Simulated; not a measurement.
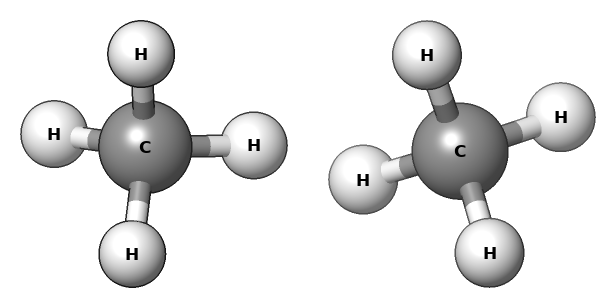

Both panels show the same species.

Computed geometry: PBE0-D4/def2-TZVP optimisation. No frequency run is at hand to confirm it as a minimum.

Question: Count the atoms of each element.

Answer: CH4, 5 atoms: 1 carbon and 4 hydrogen.

Question: Give the symmetry (Schoenflies symbol).

Answer: Td.

Question: How many atoms are distinct by symmetry?

Answer: 2: 1 C, 4 H.

Question: Count the bonded pairs by element.

Answer: 4 C–H. Sticks follow a distance rule.

Timing: the PBE0-D4/def2-TZVP relaxation behind this (5 atoms in its input) took 1.1 s of wall time on 4 threads of Intel Xeon Platinum 8375C. The host was shared, and the program was a development build.
